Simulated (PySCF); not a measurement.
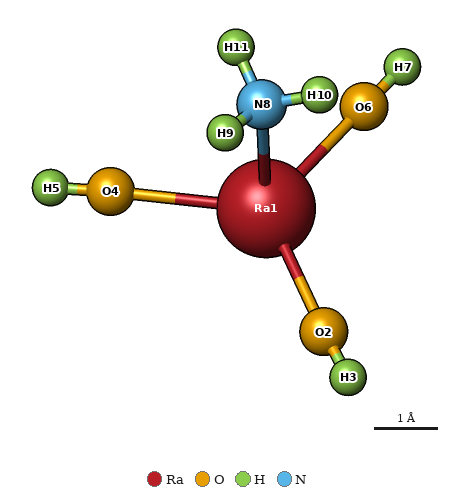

Fig. 1: The structure (ball-and-stick view, seen at a tilt; atoms are numbered from 1 in the order of the input). Sticks mark near contacts. Bond lengths as drawn: H–N 1.02 Å, H–O 0.96 Å, N–Ra 3.00 Å and O–Ra 2.50 Å.

**Single-point calculation of RaNH6O3 (charge −1)**

RaNH6O3 (Ra(OH)3(NH3)-), charge −1, computed with RKS PBE0, Ra CRENBL with ECP78, O def2-SVP, H def2-SVP, N def2-SVP; non-relativistic Hamiltonian with a scalar-relativistic core potential; density fitting (PySCF 2.14.0).

It belongs to a series of runs on one base structure; here: finer grid at the relaxed geometry.

**The program's output**
```
init E= -307.715791749059
  HOMO = -0.0462092416666801  LUMO = 0.100348723526168  gap/eV = 3.98805
cycle= 1 E= -307.715792189475  delta_E= -4.4e-07  |g|= 0.00019  |ddm|= 0.00317
  HOMO = -0.0462570155013798  LUMO = 0.100346748985391  gap/eV = 3.98929
cycle= 2 E= -307.715792182781  delta_E= 6.69e-09  |g|= 0.00027  |ddm|= 0.000474
  HOMO = -0.0462423473469841  LUMO = 0.100346238474602  gap/eV = 3.98888
cycle= 3 E= -307.715792197242  delta_E= -1.45e-08  |g|= 5.53e-05  |ddm|= 0.000299
  HOMO = -0.0462447855658217  LUMO = 0.100345581425651  gap/eV = 3.98893
cycle= 4 E= -307.715792197822  delta_E= -5.8e-10  |g|= 1.63e-05  |ddm|= 6.21e-05
  HOMO = -0.0462454009497251  LUMO = 0.100346122071972  gap/eV = 3.98896
Extra cycle  E= -307.715792197755  delta_E= 6.78e-11  |g|= 2.48e-05  |ddm|= 3.97e-05
converged SCF energy = -307.715792197755
```

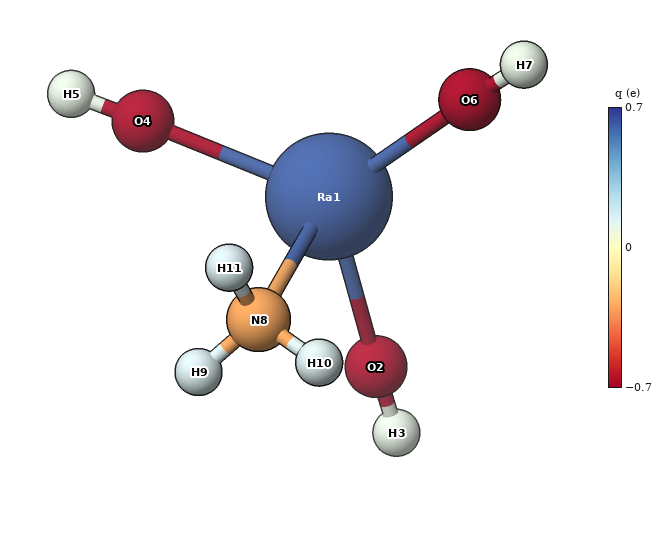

Fig. 2: Mulliken charges, as the colour of each atom (ball-and-stick view, seen at a tilt; atoms are numbered from 1 in the order of the input). By element: Ra +0.61, O −0.67, H +0.10 to +0.13 and N −0.29 e.

This output came from the following input.

**Input file**
```python
mol = gto.M(atom='''
Ra     0.31136    -0.36256     0.40475
O      1.40219     1.62815     1.44510
H      1.83482     2.40586     1.80474
O     -1.77177    -1.29778     1.42423
H     -2.56147    -1.63803     1.85204
O      1.35703    -1.45573    -1.58533
H      1.75293    -1.84641    -2.36758
N     -1.37190     1.38108    -1.36138
H     -1.93728     2.01266    -0.79745
H     -0.82413     1.94488    -2.00805
H     -2.00538     0.80329    -1.91024''',
    basis={'Ra': 'CRENBL', 'O': 'def2-SVP', 'H': 'def2-SVP', 'N': 'def2-SVP'},
    ecp={'Ra': 'CRENBL'},
    charge=-1, spin=0)
mf = dft.RKS(mol, xc='PBE0')
mf.grids.atom_grid = (75, 302)  # f atoms: at least (60, 302), unpruned
mf = mf.density_fit()  # Ra AutoAux, O def2-universal-JKFIT, H def2-universal-JKFIT, N def2-universal-JKFIT
mf.conv_tol = 1e-09; mf.max_cycle = 55
mf.kernel(dm0)
```

The script is an equivalent of the set-up of the self-consistent field. The run itself was carried out by a driver, which started from the orbitals of the step before it where there was one and computed the further properties.

Command:
```bash
OMP_NUM_THREADS=2 python <driver script>
```

**Summary**

```tsv
quantity	value
outcome	converged
total energy	−307.715792 hartree
HOMO	−1.26 eV
LUMO	2.73 eV
largest force (length of the vector)	0.030 eV/Å
hardware	2 threads of Intel Xeon @ 2.50GHz (Skylake/Cascade Lake), 16 GiB of memory available, shared host
wall time	34 s (CPU time 68 s)
peak memory	2.2 GiB
```
